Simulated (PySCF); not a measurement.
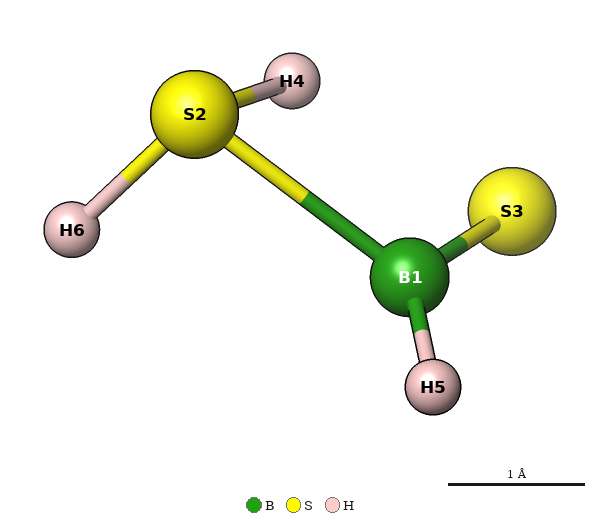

Orthographic view with a scale bar. The computed structure is the end point of a PBE0-D4/def2-TZVP saddle-point search.

Write Cartesian coordinates in Å in the frame of the picture: x to the right, y up, z towards the viewer, origin at the mean of the atomic positions.

```xyz
6
BH3S2
B    0.67  -0.44   0.29
S   -0.91   0.75   0.51
S    1.42   0.04  -1.17
H   -0.20   1.00  -0.76
H    0.84  -1.25   1.14
H   -1.82  -0.09  -0.01
```

The run behind this (6 atoms in its input) took 21 s of wall time on 4 threads of Arm Neoverse V2. The host was shared with other jobs.
